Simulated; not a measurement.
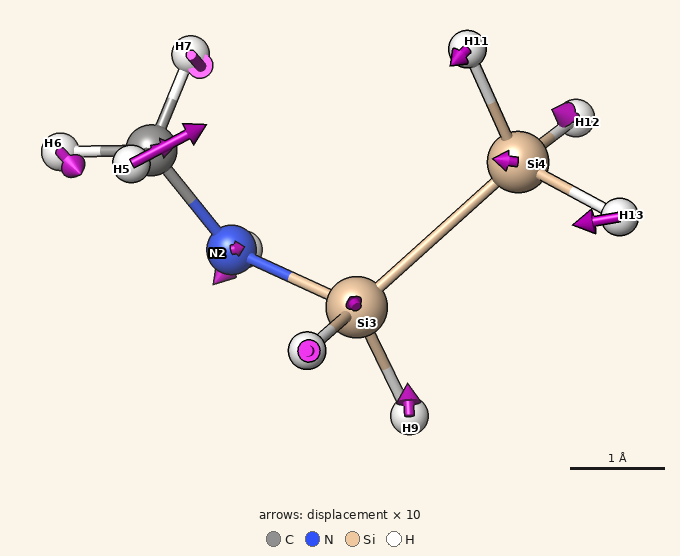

This is a relaxation of CH₉NSi₂. The starting structure is drawn; purple arrows show the displacements, magnified 10 times. The two geometries are superimposed by the best rigid fit.

A ball-and-stick model, seen at a tilt.

The start comes from PBE-D4/def2-SVP.

Computed with RKS PBE0-D4/def2-TZVP.

Input
```yaml
crystal:
  periodic: [false, false, false]
  atoms:
    - {symbol: C, position_ang: [-0.540160, 1.743242, -0.829590]}
    - {symbol: N, position_ang: [-0.744401, 1.096316, 0.456315]}
    - {symbol: Si, position_ang: [0.371536, -0.086865, 1.106921]}
    - {symbol: Si, position_ang: [0.579928, -2.082764, -0.157337]}
    - {symbol: H, position_ang: [0.533416, 2.002923, -0.949543]}
    - {symbol: H, position_ang: [-1.108352, 2.697065, -0.888585]}
    - {symbol: H, position_ang: [-0.825731, 1.127743, -1.718356]}
    - {symbol: H, position_ang: [-1.732418, 0.951300, 0.684761]}
    - {symbol: H, position_ang: [-0.112946, -0.431562, 2.491376]}
    - {symbol: H, position_ang: [1.736812, 0.550766, 1.184444]}
    - {symbol: H, position_ang: [1.006104, -1.770789, -1.570603]}
    - {symbol: H, position_ang: [-0.741393, -2.807805, -0.232492]}
    - {symbol: H, position_ang: [1.597907, -3.024371, 0.437588]}
basis:
  gaussian: {orbitals: def2-TZVP}
hamiltonian: {xc: pbe0, dispersion: d4}
relax: {f_tol: 0.005, max_steps: 150}
```

> Describe the change and its energy.

The atom that moves furthest after the best rigid fit is H5 (0.093 Å). By element the largest moves are H 0.093 Å, Si 0.029 Å, C 0.028 Å, N 0.016 Å. Some distances before and after: N2–Si3 1.752 → 1.722 Å, C1–H7 1.118 → 1.098 Å, C1–H5 1.111 → 1.093 Å, Si3–H10 1.509 → 1.491 Å. The energy falls by 0.052 eV in 8 accepted moves (9 points after the start). The largest force component goes from 0.65 to 0.0027 eV/Å. The line search rejected the trial step at point 3 of the run, counted from 0. The run took about 60 core-seconds on a shared host.
